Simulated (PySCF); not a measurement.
# C₃H₁₀N₂: excited-state calculation

The run: excited-state calculation of C₃H₁₀N₂ (n-methylethylenediamine). Method and program: TDDFT LDA/ANO-RCC-VDZP, vertical, gas phase, core orbitals frozen in the response (PySCF 2.14.0).

The geometry comes from this level: GFN2-xTB. It belongs to a series of runs on one base structure; here: LDA/ANO-RCC-VDZP; 1 states.

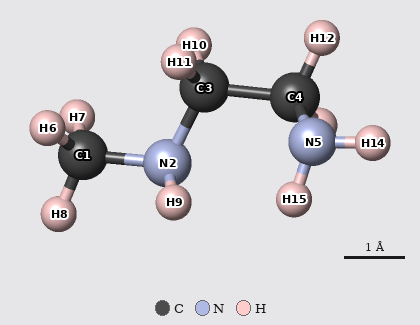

Figure 1. The structure (ball-and-stick view, seen at a tilt; atoms are numbered from 1 in the order of the input).

**The input**
```
{"job": {"kind": "uv", "xc": "LDA", "basis": "ANO-RCC-VDZP", "nstates": 1, "ntriplets": 0, "tda": false}, "charge": 0, "multiplicity": 1}
C      2.201025     0.379261     0.343588
N      0.840281     0.427003    -0.148310
C      0.003651    -0.626454     0.399496
C     -1.377783    -0.625270    -0.254989
N     -2.161773     0.517291     0.194134
H      2.274638     0.418022     1.441141
H      2.661917    -0.548880     0.004124
H      2.757964     1.215638    -0.075136
H      0.433780     1.327588     0.089341
H      0.493916    -1.579529     0.180445
H     -0.119033    -0.544344     1.492276
H     -1.910937    -1.528956     0.052229
H     -1.241164    -0.656835    -1.347465
H     -3.105269     0.457034    -0.173170
H     -1.755628     1.376418    -0.162065
```

The first line tells a small driver script what to run in PySCF; the rest is the geometry in Å.

Launched with:
```bash
OMP_NUM_THREADS=1 python <driver script> task.json out
```

**Log**
```
coarse grid: 11584 points
cycle   1  E = -227.7433675286  dE =  2.868e-01  |g| = 6.374e-01  |ddm| = 5.109e+00
cycle   2  E = -227.5471293179  dE =  1.962e-01  |g| = 1.104e+00  |ddm| = 2.510e+00
cycle   3  E = -227.8478655340  dE = -3.007e-01  |g| = 1.074e-01  |ddm| = 1.748e+00
cycle   4  E = -227.8500293092  dE = -2.164e-03  |g| = 4.581e-02  |ddm| = 1.409e-01
cycle   5  E = -227.8504521982  dE = -4.229e-04  |g| = 1.013e-02  |ddm| = 4.533e-02
cycle   6  E = -227.8504713458  dE = -1.915e-05  |g| = 4.027e-03  |ddm| = 1.381e-02
cycle   7  E = -227.8504749384  dE = -3.593e-06  |g| = 8.586e-04  |ddm| = 5.146e-03
final grid: 109328 points
cycle   8  E = -227.8487526642  dE = -4.885e-05  |g| = 5.957e-03  |ddm| = 4.855e-02
cycle   9  E = -227.8487402546  dE =  1.241e-05  |g| = 9.086e-03  |ddm| = 1.750e-02
cycle  10  E = -227.8487615257  dE = -2.127e-05  |g| = 7.821e-04  |ddm| = 1.212e-02
cycle  11  E = -227.8487616391  dE = -1.134e-07  |g| = 3.366e-04  |ddm| = 1.187e-03
cycle  12  E = -227.8487616624  dE = -2.332e-08  |g| = 3.431e-05  |ddm| = 3.140e-04
cycle  13  E = -227.8487616626  dE = -2.410e-10  |g| = 1.362e-05  |ddm| = 5.379e-05
```

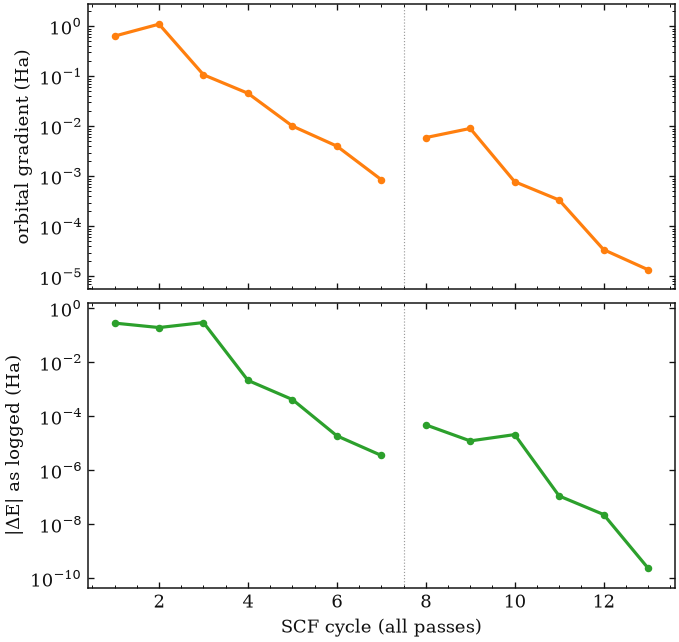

Figure 2. Convergence of the self-consistent field: orbital gradient and size of the energy change against the SCF cycle. The dotted line marks the change from a coarse to the final integration grid. The first 7 cycles use a coarse grid, the final grid takes over at cycle 8, and the field converges after 13 cycles in all.

```
converged SCF energy = -227.8487616626

Static polarisability (au): isotropic 55.489, principal 49.822 50.911 65.734

Singlet excitations
state   eV       nm        f      main configurations
  1   4.5686    271.4   0.00214   H->L 1.00
```

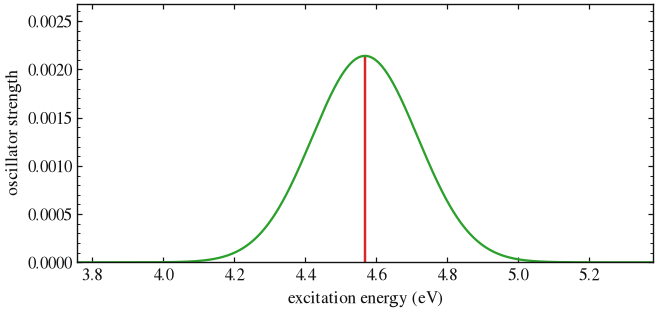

Figure 3. Computed excitations as sticks (degenerate states added up, dark ones marked on the axis), with a Gaussian envelope of 0.35 eV full width at half maximum, scaled to the tallest. Of the 1 states the lowest lies at 4.57 eV (f = 0.002); the strongest line is at 4.57 eV, or 271 nm (f = 0.002).

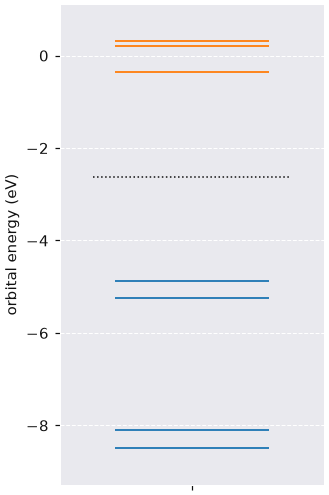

Figure 4. Orbital energies near the frontier; the dotted line parts filled from empty levels, and levels within 0.02 eV of each other stand side by side. Highest filled −4.87 eV, lowest empty −0.36 eV, 4.51 eV apart.

**Summary**

```tsv
quantity	value
outcome	converged
total energy	−227.848762 hartree
HOMO	−4.87 eV
LUMO	−0.36 eV
dipole moment	0.62 D
mean polarisability	55.49 a.u.
lowest excitation	4.57 eV
hardware	1 CPU thread, shared host
wall time	34 s
peak memory	0.49 GiB
```

Settings chosen away from the usual ones: LDA/ANO-RCC-VDZP; 1 states.

Hardware: one thread of Arm Neoverse V1. The machine was shared with other jobs.
